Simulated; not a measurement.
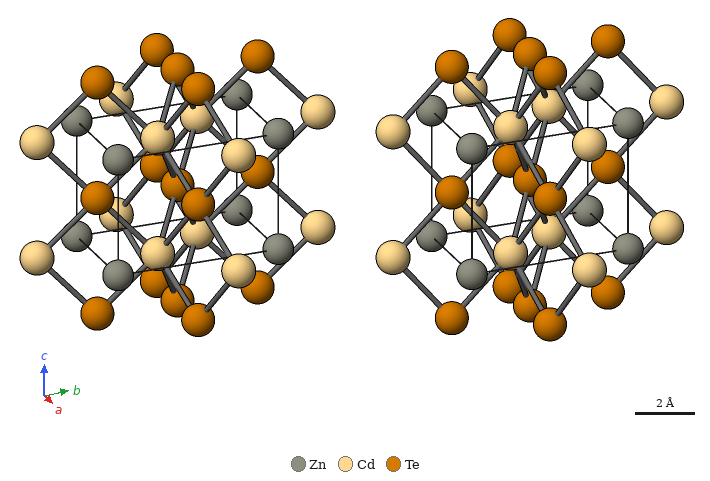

Two geometries of a crystal of ZnCd2Te3 (built on the YB2Ru3-191 type type), drawn at one scale. One is the start of a relaxation, the other its converged end. The picture is a ball-and-stick view of the cell of the calculation, seen slightly off an axis.

All numbers below come from DFT, PBEsol, plane waves, PAW. (plane-wave cutoff 420 eV; k-point mesh 6 × 6 × 6; occupations fermi dirac; smearing width 0.03 eV; no spin polarisation; cell and atoms relaxed; force threshold 0.01 eV/Å; at most 120 steps)

Which geometry has the lower energy?

Answer. The right one is the relaxed one. The atoms keep their places relative to the cell (all moves are under 0.005 Å). The volume changes by +3.2 %, with a = b 7.237 → 7.047 Å (−2.6 %), c 3.994 → 4.346 Å (+8.8 %). Near-neighbour distances that change, for instance: Cd–Te 2.890 → 2.977 Å. Among the angles between lasting bonds that change: Cd–Te–Cd 92.6° → 86.2°, Te–Cd–Te 87.4° → 93.8°, Cd–Te–Cd 87.4° → 93.8°. The space group stays P6/mmm (No. 191). After 8 accepted moves (10 points after the start) the energy has fallen by 22.6 meV per atom. All forces vanish by symmetry, so only the cell relaxes. Pressure: 2.15 GPa at the start and 0.00 GPa at the end. The line search rejected the trial step at point 8 of the run. The SCF was repeated once at an unchanged geometry on a basis and grid sized afresh for the cell, which shifted the energy by 0.2 meV per atom at most.

Time and hardware: the PBEsol relaxation behind this (6 atoms in its input) took 92 s on 2 threads of Arm Neoverse V1, with a peak memory of 0.63 GiB. Launch command: `dft run input.yaml --threads 2 --pin off --max-ram 2211MiB --backend cpu --events-out ev --progress --plain --runs-dir out`. The host was shared with other jobs. The program was a development build.
